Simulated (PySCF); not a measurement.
# C5H8ClN: runs on many settings

Aim: see how C5H8ClN (`CN[C@H]1C/C1=C/Cl`) answers to the choice of functional, basis, grid and SCF options.

Programs: PySCF 2.14.0, with density-fitted response routines of our own. Each step states its level of theory. These are calculated values for one molecule, in the gas phase or a continuum, unless marked as measured. Atoms count from 0, in the outputs and in this text.

### 1 The molecule as given

15 atoms, charge 0, multiplicity 1; geometry from: GFN2-xTB.

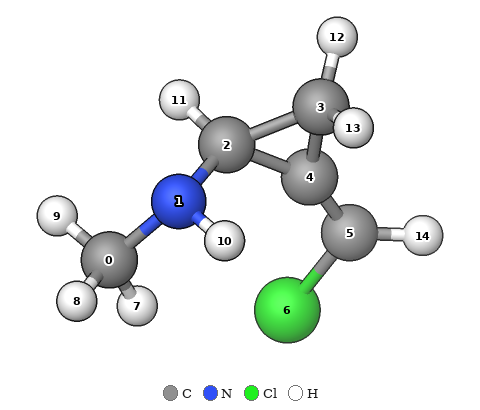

The starting geometry (carbon grey, nitrogen blue, chlorine green, hydrogen white), atoms numbered; sticks join atoms by distance.

### 2 Shielding tensors: PBE0/pcSseg-1

The job: settings as JSON, then the geometry in Å.

```
{"job": {"kind": "nmr", "xc": "PBE0", "basis": "pcSseg-1"}, "charge": 0, "multiplicity": 1}
C     -1.898046    -0.927746    -0.093942
N     -1.325487     0.379648     0.178651
C     -0.112175     0.624097    -0.538474
C      0.877083     1.650542    -0.039776
C      1.209872     0.216789    -0.016059
C      2.054792    -0.706583     0.356228
Cl     1.735844    -2.401418     0.126332
H     -1.218981    -1.758096     0.136620
H     -2.806443    -1.039369     0.494370
H     -2.158897    -0.977246    -1.151173
H     -1.162629     0.485712     1.175977
H     -0.268453     0.556415    -1.610915
H      1.372959     2.284657    -0.760019
H      0.682573     2.139498     0.904889
H      3.013574    -0.518911     0.815379
```

Method: GIAO PBE0/pcSseg-1 NMR shielding, non-relativistic, gas phase.

On the command line:

```sh
$ OMP_NUM_THREADS=1 python probes_run.py task.json out
```

The driver reads the jobs from task.json and runs them one after another.

Output:

```text
coarse grid: 13080 points
cycle   1  E = -709.6439830535  dE =  1.041e+00  |g| = 3.505e-01  |ddm| = 3.572e+00
cycle   2  E = -709.6406551800  dE =  3.328e-03  |g| = 3.851e-01  |ddm| = 7.366e-01
cycle   3  E = -709.6738919233  dE = -3.324e-02  |g| = 1.007e-01  |ddm| = 4.289e-01
cycle   4  E = -709.6762136954  dE = -2.322e-03  |g| = 3.290e-02  |ddm| = 1.154e-01
cycle   5  E = -709.6764534015  dE = -2.397e-04  |g| = 9.363e-03  |ddm| = 3.414e-02
cycle   6  E = -709.6764713899  dE = -1.799e-05  |g| = 2.832e-03  |ddm| = 1.124e-02
cycle   7  E = -709.6764728954  dE = -1.506e-06  |g| = 7.940e-04  |ddm| = 2.936e-03
final grid: 121760 points
cycle   8  E = -709.7158287361  dE = -3.725e-05  |g| = 8.210e-03  |ddm| = 3.158e-02
cycle   9  E = -709.7158245348  dE =  4.201e-06  |g| = 8.982e-03  |ddm| = 1.582e-02
cycle  10  E = -709.7158451684  dE = -2.063e-05  |g| = 1.350e-03  |ddm| = 9.639e-03
cycle  11  E = -709.7158455633  dE = -3.949e-07  |g| = 4.055e-04  |ddm| = 1.632e-03
cycle  12  E = -709.7158456011  dE = -3.779e-08  |g| = 9.666e-05  |ddm| = 3.940e-04
cycle  13  E = -709.7158456031  dE = -1.995e-09  |g| = 2.952e-05  |ddm| = 1.304e-04
cycle  14  E = -709.7158456033  dE = -2.049e-10  |g| = 5.820e-06  |ddm| = 3.047e-05
converged SCF energy = -709.7158456033

GIAO shielding tensors (ppm)
atom      isotropic    diamagn.    paramagn.     s11        s22        s33       span
  0 C      147.038     245.608     -98.569    121.073    136.547    183.495     62.423
  1 N      208.491     318.532    -110.041    166.473    201.103    257.895     91.422
  2 C      145.269     243.755     -98.486    105.917    129.627    200.263     94.346
  3 C      171.804     254.168     -82.363    150.242    160.039    205.132     54.890
  4 C       48.250     262.955    -214.705    -49.191      7.843    186.098    235.290
  5 C       66.405     253.195    -186.790    -14.874     96.098    117.992    132.866
  6 Cl     715.387    1147.819    -432.433    505.867    655.001    985.292    479.425
  7 H       28.563      30.024      -1.460     22.790     28.890     34.009     11.219
  8 H       28.970      28.166       0.804     24.408     26.634     35.868     11.460
  9 H       29.049      29.000       0.049     25.263     26.967     34.917      9.655
 10 H       32.248      33.748      -1.500     24.218     32.669     39.858     15.640
 11 H       28.891      29.985      -1.094     24.260     26.818     35.597     11.337
 12 H       30.046      29.971       0.075     25.137     25.942     39.058     13.921
 13 H       30.621      31.016      -0.395     25.833     28.067     37.964     12.131
 14 H       25.325      29.259      -3.934     19.731     27.129     29.115      9.384
```

Run time: 19 s. Hardware: 1 thread of Arm Neoverse V1, shared host; peak memory 0.74 GiB.

The references, computed at this level on geometries of the same kind, shield at (ppm): ¹H TMS 31.72, ¹³C TMS 186.9, ¹⁵N NH3 267.7, ³⁵Cl HCl 950. Their shielding less the atom's gives the shift. The references are single molecules in the gas phase, so shifts against H2O, NH3, PH3, H3PO4 or CFCl3 are not on the usual liquid scales and can be off by tens of ppm. Atoms listed in one row are averaged.

```
     atoms                               environment  σ (ppm)  δ (ppm)  δ scaled to CDCl3
        C4           fully substituted alkene carbon     48.3    138.7              133.4
        C5                    alkene CH bonded to Cl     66.4    120.5              115.7
        C2                three-membered-ring carbon    145.3     41.7               38.7
        C0                 methyl carbon bonded to N    147.0     39.9               37.0
        C3                three-membered-ring carbon    171.8     15.1               12.8
       H14     hydrogen on an alkene CH bonded to Cl    25.33     6.39               6.13
H7, H8, H9   hydrogen on a methyl carbon bonded to N    28.86     2.86               2.80
       H11  hydrogen on a three-membered-ring carbon    28.89     2.83               2.77
       H12  hydrogen on a three-membered-ring carbon    30.05     1.67               1.68
       H13  hydrogen on a three-membered-ring carbon    30.62     1.10               1.14
       H10             hydrogen on an amine nitrogen    32.25    -0.53                  –
        N1                            amine nitrogen    208.5     59.2                  –
       Cl6                      chlorine bonded to C      715      234                  –
```

The scaled column applies a straight-line fit of computed shieldings to shifts measured in CDCl3, with any fitted terms for Cl, Br or S neighbours (root-mean-square error 0.16 ppm for H, 1.9 ppm for C).

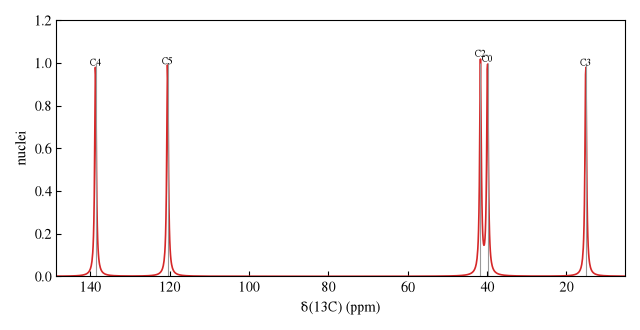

¹³C lines at the computed shifts, without couplings. Lines are broadened to a width of 0.49 ppm (Lorentzian).

The run also stored atomic charges by several schemes (e):

```
atoms  Mulliken    IAO  Hirshfeld  ESP fit
   C0     -0.13  -0.31      -0.07    -0.10
   N1     -0.44  -0.39      -0.16    -0.67
   C2     -0.05  -0.02       0.01     0.09
   C3     -0.12  -0.30      -0.08    -0.45
   C4     -0.07  -0.06      -0.04     0.12
   C5     -0.16  -0.18      -0.04    -0.30
  Cl6     -0.11  -0.05      -0.05    -0.08
```

IAO charges:

C0 -0.31; N1 -0.39; C2 -0.02; C3 -0.30; C4 -0.06; C5 -0.18; Cl6 -0.05; H7 0.12; H8 0.15; H9 0.14; H10 0.24; H11 0.16; H12 0.16; H13 0.16; H14 0.17

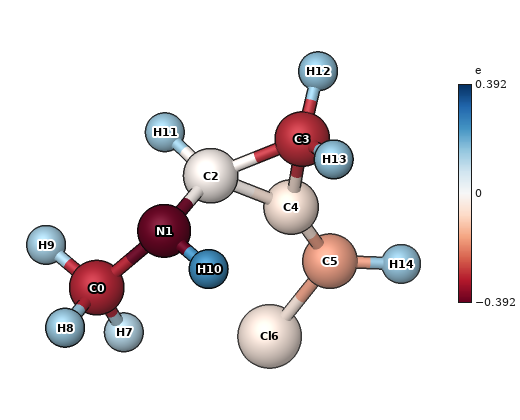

IAO charges, as colours on the atoms.

Mayer bond orders: C0–N1 0.98, N1–C2 1.05, C2–C3 0.97, C3–C4 0.93, C4–C5 1.84, C5–Cl6 1.05, C4–C2 0.87.

Ring of atoms C2, C3, C4: NICS(0) -29.6, NICS(1) -7.7, NICS(1)zz -16.9 ppm (means of both faces). The ring holds saturated atoms, so no π current runs round it: these values come from its σ bonds, any local π bonds and neighbouring rings, and say nothing of aromaticity.

In rings of three or four atoms NICS is ruled by the nearby σ bonds, so it says little on aromaticity.

### 3 Ultraviolet spectrum: PBE0/def2-SVPD

Settings changed since step 2:

```diff
@@ -1,2 +1,2 @@
-{"job": {"kind": "nmr", "xc": "PBE0", "basis": "pcSseg-1"}, "charge": 0, "multiplicity": 1}
+{"job": {"kind": "uv", "xc": "PBE0", "basis": "def2-SVPD", "nstates": 6, "ntriplets": 2}, "charge": 0, "multiplicity": 1}
 C     -1.898046    -0.927746    -0.093942
```

With the program's defaults for keys left out, this is: TDDFT PBE0/def2-SVPD, vertical, gas phase, core orbitals frozen in the response.

Output:

```text
coarse grid: 13080 points
cycle   1  E = -709.3579275591  dE =  9.733e-01  |g| = 3.279e-01  |ddm| = 6.967e+00
cycle   2  E = -709.3540208418  dE =  3.907e-03  |g| = 3.679e-01  |ddm| = 2.540e+00
cycle   3  E = -709.3855959026  dE = -3.158e-02  |g| = 9.436e-02  |ddm| = 1.307e+00
cycle   4  E = -709.3876986384  dE = -2.103e-03  |g| = 3.046e-02  |ddm| = 2.589e-01
cycle   5  E = -709.3879127823  dE = -2.141e-04  |g| = 9.365e-03  |ddm| = 8.801e-02
cycle   6  E = -709.3879316965  dE = -1.891e-05  |g| = 2.653e-03  |ddm| = 2.655e-02
cycle   7  E = -709.3879331678  dE = -1.471e-06  |g| = 6.719e-04  |ddm| = 1.076e-02
final grid: 121760 points
cycle   8  E = -709.4667286528  dE = -3.555e-05  |g| = 7.539e-03  |ddm| = 1.521e-01
cycle   9  E = -709.4667242157  dE =  4.437e-06  |g| = 8.560e-03  |ddm| = 3.997e-02
cycle  10  E = -709.4667435952  dE = -1.938e-05  |g| = 1.230e-03  |ddm| = 2.176e-02
cycle  11  E = -709.4667439810  dE = -3.858e-07  |g| = 2.773e-04  |ddm| = 2.938e-03
cycle  12  E = -709.4667439979  dE = -1.690e-08  |g| = 9.966e-05  |ddm| = 8.122e-04
cycle  13  E = -709.4667440002  dE = -2.282e-09  |g| = 2.907e-05  |ddm| = 2.847e-04
cycle  14  E = -709.4667440004  dE = -2.044e-10  |g| = 4.758e-06  |ddm| = 1.089e-04
converged SCF energy = -709.4667440004

Static polarisability (au): isotropic 83.436, principal 62.264 84.583 103.462

Singlet excitations
state   eV       nm        f      main configurations
  1   4.8817    254.0   0.02194   H->L 0.96
  2   6.0118    206.2   0.00588   H->L+1 0.53, H->L+2 0.37
  3   6.1383    202.0   0.00267   H->L+2 0.44, H->L+1 0.34, H-1->L 0.14
  4   6.4669    191.7   0.19734   H-1->L 0.64, H-1->L+1 0.17
  5   6.6210    187.3   0.01711   H->L+3 0.69, H-1->L+1 0.09
  6   6.7407    183.9   0.04326   H->L+4 0.83

Triplet excitations (Tamm-Dancoff, eV): 4.0504 4.6932
```

Wall time 28 s (1 thread of Arm Neoverse V1, shared host); peak memory 0.86 GiB.

Frontier orbitals and where they lie:

```
orbital     eV                       atoms
 HOMO−3  -9.19  C3 26 %, C4 20 %, Cl6 15 %
 HOMO−2  -8.77    Cl6 68 %, C5 9 %, C3 7 %
 HOMO−1  -7.40  Cl6 30 %, C4 27 %, C5 24 %
   HOMO  -6.45    N1 50 %, C4 10 %, C0 8 %
   LUMO  -0.30   C5 29 %, C4 26 %, Cl6 9 %
 LUMO+1   0.70  Cl6 41 %, C3 14 %, C5 14 %
 LUMO+2   0.83  Cl6 26 %, C5 14 %, C0 11 %
```

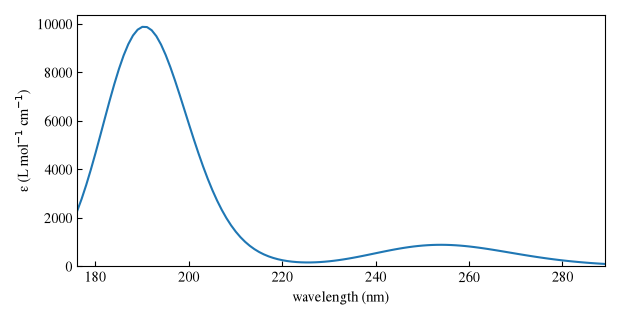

Absorption spectrum: each of the 6 states is a Gaussian band of 0.4 eV half-width at 1/e. Beyond the last state computed it falls off for lack of states.

Further results of this job:

```
           property  computed
  dipole moment (D)      1.40
polarisability (Å³)     12.36
 HOMO–LUMO gap (eV)      6.15
      −ε(HOMO) (eV)      6.45
```

### 4 Indirect couplings: B97-2/cc-pVDZ

Settings changed since step 3:

```diff
@@ -1,2 +1,2 @@
-{"job": {"kind": "uv", "xc": "PBE0", "basis": "def2-SVPD", "nstates": 6, "ntriplets": 2}, "charge": 0, "multiplicity": 1}
+{"job": {"kind": "j", "xc": "B97-2", "basis": "cc-pVDZ"}, "charge": 0, "multiplicity": 1}
 C     -1.898046    -0.927746    -0.093942
```

Level: B97-2/cc-pVDZ indirect spin-spin coupling, non-relativistic, gas phase.

Output:

```text
coarse grid: 13080 points
cycle   1  E = -710.1423942170  dE =  1.037e+00  |g| = 3.574e-01  |ddm| = 7.154e+00
cycle   2  E = -710.1358951879  dE =  6.499e-03  |g| = 4.060e-01  |ddm| = 1.458e+00
cycle   3  E = -710.1744422204  dE = -3.855e-02  |g| = 1.049e-01  |ddm| = 7.527e-01
cycle   4  E = -710.1772046486  dE = -2.762e-03  |g| = 2.908e-02  |ddm| = 2.032e-01
cycle   5  E = -710.1773950153  dE = -1.904e-04  |g| = 1.016e-02  |ddm| = 5.463e-02
cycle   6  E = -710.1774179025  dE = -2.289e-05  |g| = 2.654e-03  |ddm| = 1.827e-02
cycle   7  E = -710.1774194192  dE = -1.517e-06  |g| = 6.615e-04  |ddm| = 4.469e-03
final grid: 121760 points
cycle   8  E = -710.1864397831  dE = -3.297e-05  |g| = 4.076e-03  |ddm| = 5.413e-02
cycle   9  E = -710.1864401632  dE = -3.801e-07  |g| = 4.000e-03  |ddm| = 1.626e-02
cycle  10  E = -710.1864442114  dE = -4.048e-06  |g| = 5.193e-04  |ddm| = 7.759e-03
cycle  11  E = -710.1864442744  dE = -6.299e-08  |g| = 1.969e-04  |ddm| = 1.154e-03
cycle  12  E = -710.1864442833  dE = -8.873e-09  |g| = 7.200e-05  |ddm| = 3.566e-04
cycle  13  E = -710.1864442846  dE = -1.263e-09  |g| = 1.147e-05  |ddm| = 1.312e-04
cycle  14  E = -710.1864442846  dE = -2.592e-11  |g| = 3.868e-06  |ddm| = 2.193e-05
converged SCF energy = -710.1864442846

Indirect spin-spin couplings (Hz)
  i      j    bonds     total        FC       PSO       DSO        SD
  0 C    1 N    1    -10.161    -9.464    -0.051    -0.086    -0.561
  0 C    2 C    2     -1.646    -1.471    -0.189     0.014         -
  0 C    3 C    3      5.020     5.105    -0.005    -0.080         -
  0 C    4 C    3      0.850     0.854    -0.004     0.001         -
  0 C    7 H    1    127.645   126.491     0.353     0.801         -
  0 C    8 H    1    124.687   123.510     0.453     0.724         -
  0 C    9 H    1    129.885   128.725     0.397     0.763         -
  0 C   10 H    2     -0.087    -0.080     0.340    -0.347         -
  0 C   11 H    3      1.320     1.282     0.012     0.026         -
  0 C   12 H    4      0.271     0.373     0.239    -0.340         -
  0 C   13 H    4     -0.446    -0.365     0.191    -0.271         -
  1 N    2 C    1    -13.435   -13.413     0.452    -0.115    -0.359
  1 N    3 C    2     -2.329    -2.417     0.067     0.003     0.019
  1 N    4 C    2      0.409     0.128     0.246    -0.005     0.040
  1 N    5 C    3     -0.346    -0.551     0.124     0.012     0.069
  1 N    7 H    2     -0.619    -0.544    -0.161     0.079     0.008
  1 N    8 H    2     -2.569    -2.446    -0.189     0.060     0.006
  1 N    9 H    2     -1.838    -1.694    -0.187     0.048    -0.005
  1 N   10 H    1    -68.642   -65.812    -2.313    -0.431    -0.086
  1 N   11 H    2     -3.901    -3.809    -0.127     0.041    -0.005
  1 N   12 H    3     -1.385    -1.453    -0.083     0.156    -0.005
  1 N   13 H    3     -0.550    -0.483    -0.072    -0.032     0.037
  2 C    3 C    1     29.597    29.773    -0.414     0.237         -
  2 C    4 C    1     31.944    32.978    -1.329     0.296         -
  2 C    5 C    2     -3.350    -3.031    -0.275    -0.044         -
  2 C    7 H    3      2.255     2.202    -0.067     0.120         -
  2 C    8 H    3     10.025    10.194     0.283    -0.452         -
  2 C    9 H    3      1.625     1.596    -0.083     0.112         -
  2 C   10 H    2      0.900     0.941     0.138    -0.180         -
  2 C   11 H    1    163.315   162.134    -0.053     1.233         -
  2 C   12 H    2      1.204     1.104     0.308    -0.208         -
  2 C   13 H    2     -0.540    -0.645     0.307    -0.202         -
  2 C   14 H    3      3.765     4.017     0.150    -0.401         -
  3 C    4 C    1     28.663    29.386    -0.972     0.250         -
  3 C    5 C    2      0.850     1.231    -0.322    -0.059         -
  3 C    7 H    4     -0.360    -0.271     0.152    -0.240         -
  3 C    8 H    4      0.320     0.416     0.230    -0.326         -
  3 C    9 H    4     -0.163    -0.057     0.178    -0.284         -
  3 C   10 H    3      0.806     0.696     0.000     0.110         -
  3 C   11 H    2     -0.582    -0.603     0.264    -0.244         -
  3 C   12 H    1    160.744   159.422     0.445     0.877         -
  3 C   13 H    1    157.656   156.269     0.473     0.914         -
  3 C   14 H    3      1.573     1.638     0.076    -0.141         -
  4 C    5 C    1    105.294   111.925    -6.913     0.282         -
  4 C    7 H    4      0.631     0.552    -0.167     0.246         -
  4 C    8 H    4     -0.328    -0.268     0.191    -0.251         -
  4 C    9 H    4      0.242     0.283     0.075    -0.115         -
  4 C   10 H    3      0.684     0.482     0.012     0.190         -
  4 C   11 H    2     -0.708    -0.681     0.074    -0.101         -
  4 C   12 H    2     -4.547    -4.600     0.247    -0.194         -
  4 C   13 H    2     -4.252    -4.322     0.237    -0.167         -
  4 C   14 H    2      4.539     5.759    -0.889    -0.332         -
  5 C    7 H    5      0.204     0.217    -0.169     0.156         -
  5 C   10 H    4     -0.269    -0.223    -0.061     0.015         -
  5 C   11 H    3      2.646     2.713     0.176    -0.243         -
  5 C   12 H    3      3.775     3.950     0.073    -0.249         -
  5 C   13 H    3      3.563     3.707     0.059    -0.203         -
  5 C   14 H    1    178.724   178.153    -0.450     1.020         -
  7 H    8 H    2     -6.332    -5.874     1.944    -2.401         -
  7 H    9 H    2     -6.027    -5.647     1.841    -2.221         -
  7 H   10 H    3      0.728     0.834     0.595    -0.702         -
  7 H   11 H    4      0.633     0.661     0.321    -0.349         -
  7 H   12 H    5     -0.464    -0.123     0.868    -1.209         -
  7 H   14 H    6     -0.410     0.007     0.406    -0.823         -
  8 H    9 H    2     -8.761    -8.215     1.982    -2.528         -
  8 H   10 H    3      1.976     1.949     0.403    -0.376         -
  8 H   11 H    4     -0.276     0.204     1.151    -1.631         -
  8 H   12 H    5     -0.267     0.106     0.950    -1.323         -
  8 H   13 H    5     -0.249    -0.026     0.631    -0.854         -
  8 H   14 H    6     -0.447    -0.075     0.695    -1.067         -
  9 H   10 H    3      9.077    10.145     2.474    -3.543         -
  9 H   11 H    4      0.775     0.229    -1.040     1.586         -
  9 H   12 H    5     -0.315    -0.064     0.664    -0.916         -
  9 H   13 H    5     -0.226     0.123     0.891    -1.240         -
  9 H   14 H    6     -0.405     0.018     0.717    -1.141         -
 10 H   11 H    3      7.587     8.678     2.415    -3.506         -
 10 H   12 H    4     -0.534    -0.070     1.185    -1.648         -
 10 H   13 H    4      0.487    -0.186    -1.150     1.823         -
 11 H   12 H    3      5.801     5.692     0.235    -0.126         -
 11 H   13 H    3      1.838     2.629     1.831    -2.622         -
 11 H   14 H    4     -1.764    -1.251     1.039    -1.552         -
 12 H   13 H    2     -7.838    -7.248     2.225    -2.814         -
 12 H   14 H    4     -2.002    -1.856     0.432    -0.578         -
 13 H   14 H    4     -1.771    -1.682     0.341    -0.430         -
```

Run time: 23 s. Hardware: 1 thread of Arm Neoverse V1, shared host; peak memory 0.8 GiB.

This basis has no tight s functions, so the Fermi-contact terms are rough.

A choice of the couplings up to four bonds, sorted by the number of bonds, with means over like pairs; isotopes 13C, 1H, 15N:

```
   pair  bonds  J (Hz)  Fermi contact (Hz)  dihedral (°)
 C5–H14      1   178.7               178.2             –
 C2–H11      1   163.3               162.1             –
 C3–H12      1   160.7               159.4             –
 C3–H13      1   157.7               156.3             –
  C0–H7      1   127.4               126.2             –
  C4–C5      1   105.3               111.9             –
 N1–H10      1   -68.6               -65.8             –
  C2–C4      1    31.9                33.0             –
  C2–C3      1    29.6                29.8             –
H12–H13      2    -7.8                -7.2             –
  H7–H8      2    -7.0                -6.6             –
 C4–H12      2    -4.5                -4.6             –
 C4–H14      2     4.5                 5.8             –
 C4–H13      2    -4.3                -4.3             –
 N1–H11      2    -3.9                -3.8             –
  C2–C5      2    -3.4                -3.0             –
  N1–C3      2    -2.3                -2.4             –
  N1–H7      2    -1.7                -1.6             –
H10–H11      3     7.6                 8.7          -178
H11–H12      3     5.8                 5.7             1
  C0–C3      3     5.0                 5.1          -157
  C2–H7      3     4.6                 4.7             –
 H7–H10      3     3.9                 4.3             –
 C5–H12      3     3.8                 4.0            79
 C2–H14      3     3.8                 4.0          -173
 C5–H13      3     3.6                 3.7           -65
 C5–H11      3     2.6                 2.7           -80
H12–H14      4    -2.0                -1.9             –
H13–H14      4    -1.8                -1.7             –
H11–H14      4    -1.8                -1.3             –
```

Means hide unlike values in this fixed geometry: C2–H7 from 1.6 to 10.0 Hz; H7–H10 from 0.7 to 9.1 Hz. They hold only if the pairs exchange fast.

The spin-dipole term was solved for some atoms only; pairs without it lack that part.

The response was solved for the nuclei of C, H, N alone, so couplings that need other nuclei can be missing.

Quadrupole couplings from the field gradients of the same density:

```
atom  isotope  eQq/h (MHz)     η
 Cl6     35Cl        -64.0  0.11
  N1      14N       -5.567  0.09
```

Joined with the shifts from before (PBE0/pcSseg-1, unscaled), the couplings predict the line list below for 600 MHz. Couplings to quadrupolar nuclei are left out.

¹H NMR δ 6.39 (q, J = 1.8 Hz, 1H), 2.86 (s, 3H), 2.83 (dt, J = 5.8, 1.8 Hz, 1H), 1.67 (ddd, J = 7.8, 5.8, 2.0 Hz, 1H), 1.10 (dt, J = 7.8, 1.8 Hz, 1H), -0.53 (br s, 1H).

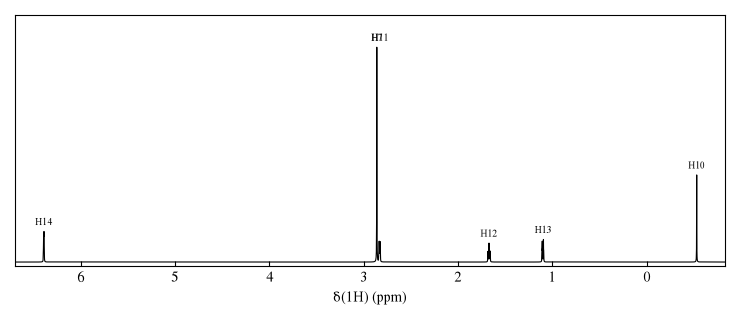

Simulated proton spectrum at 600 MHz, by exact diagonalisation of each spin system; lines 1.2 Hz wide, exchangeable protons uncoupled.

(Continued in part 2 of 2.)
